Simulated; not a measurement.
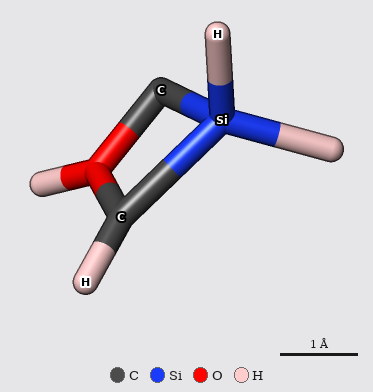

Starting structure of C$_{2}$H$_{4}$OSi. A stick model, seen from a free direction.



Level of theory: RKS PBE-D4/def2-SVP.

The input:
```yaml
crystal:
  periodic: [false, false, false]
  atoms:
    - {symbol: C, position_ang: [-0.789888, -0.479984, -0.982051]}
    - {symbol: C, position_ang: [0.244954, 0.832568, 0.520404]}
    - {symbol: Si, position_ang: [0.418319, -0.948446, 0.140546]}
    - {symbol: O, position_ang: [-0.674013, 0.791208, -0.459002]}
    - {symbol: H, position_ang: [-1.247635, 1.469798, -0.848068]}
    - {symbol: H, position_ang: [0.558410, 1.672741, 1.115184]}
    - {symbol: H, position_ang: [1.637801, -1.452357, -0.536112]}
    - {symbol: H, position_ang: [-0.078511, -1.967670, 1.096205]}
basis:
  gaussian: {orbitals: def2-SVP}
hamiltonian: {xc: pbe, dispersion: d4}
relax: {f_tol: 0.03, max_steps: 250}
```

Launched with:
```bash
dft run in.yaml --threads 2 --pin off --events-out ev --progress --plain --max-ram 4352MiB
```

### What does the optimiser find from here?

C1 moves most after the best rigid fit: 0.25 Å. Largest moves by element: C 0.25 Å, H 0.17 Å, Si 0.09 Å, O 0.07 Å. Near-neighbour distances that change, for instance: C1–Si3 1.714 → 2.024 Å, C2–O4 1.344 → 1.474 Å, C1–O4 1.379 → 1.420 Å, O4–H5 0.970 → 0.994 Å. Bond angles that change, for instance: O4–C2–H6 128.8° → 115.5°, Si3–C2–H6 147.9° → 159.1°, C2–O4–H5 132.5° → 123.8°. Over 5 geometry steps the energy falls by 114.6 kJ/mol. The largest force component goes from 4.9 to 0.028 eV/Å.

The structure at the end:

```xyz
8

C    -0.9654   -0.4408   -1.1520
C     0.2982    0.7744    0.5602
Si    0.4606   -1.0250    0.1608
O    -0.7192    0.7992   -0.5055
H    -1.2193    1.6152   -0.7740
H     0.4844    1.7331    1.0562
H     1.7359   -1.5072   -0.4779
H    -0.0058   -2.0311    1.1793
```

The end point in the same view:

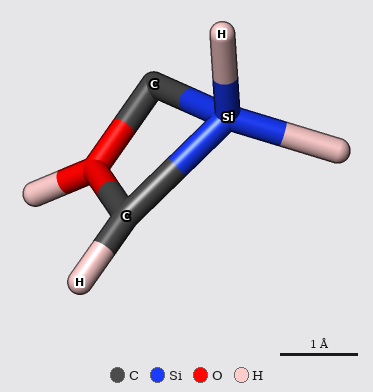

The run behind this (8 atoms in its input) took 15 s on 2 threads of Arm Neoverse N1. The host was shared, so the time is rough. The program was a development build.
